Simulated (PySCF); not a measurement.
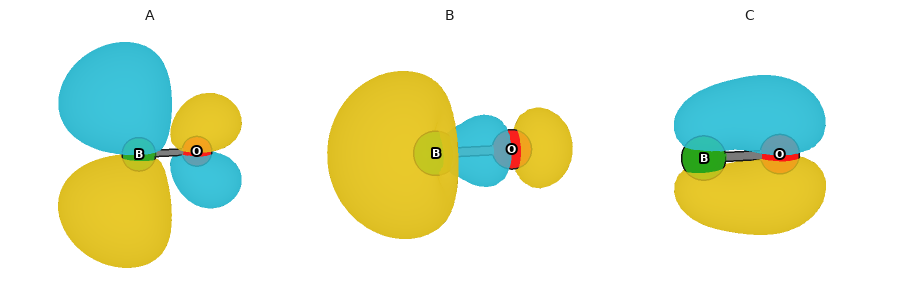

Figure 1: BO (doublet). Three frontier α-spin orbitals, each drawn at the value that holds 80 % of its norm (yellow and cyan are the two phases), in no order; of a degenerate pair one member is drawn.

Theory: PBE0/x2c-TZVPPall, spin-free X2C-1e, Gaussian nucleus, at a bond length of 1.202 Å in PySCF 2.14.0.

Q: Name the orbitals and rank them from lowest to highest energy.

A: Orbital C: π, occupied in this spin, −10.64 eV; mainly on O (70 %).
Orbital B: σ, occupied in this spin, −9.89 eV; mainly on B (85 %).
Orbital A: π, empty in this spin, −0.46 eV; mainly on B (85 %).
